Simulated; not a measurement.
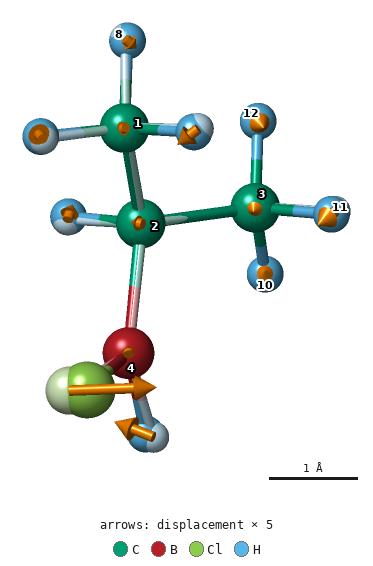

This is a relaxation of C3H8BCl. The starting structure is drawn faded, the final one solid; orange arrows show the displacements, magnified 5 times. The two geometries are superimposed by the best rigid fit.

The picture is a ball-and-stick view, seen from a free direction.

The start comes from PBE-D4/def2-SVP.

All numbers below come from RKS PBE0-D4/def2-TZVP. (force threshold 0.005 eV/Å; at most 150 steps)

Which element moves most?

Chlorine: up to 0.20 Å, against 0.10 Å for hydrogen.

What happened in the run?

The atom that moves furthest after the best rigid fit is the Cl atom (0.20 Å). Largest moves by element: Cl 0.20 Å, H 0.10 Å, C 0.03 Å, B 0.02 Å. Near-neighbour distances that change, for instance: B–H 1.217 → 1.195 Å, C–H 1.125 → 1.106 Å, C–H 1.110 → 1.094 Å, B–Cl 1.764 → 1.750 Å. Bond angles that change, for instance: B–C–H 99.3° → 102.1°. Over 12 accepted moves (13 points after the start) the energy falls by 1.09 kcal/mol. Largest force component: 0.48 eV/Å at the start, 0.00083 eV/Å at the end. The line search rejected the trial step at point 11 of the run, counted from 0. The run took of the order of 3 core-minutes on a shared host.

Hardware: 4 threads of Arm Neoverse V1. The machine was shared, and the program was a development build.
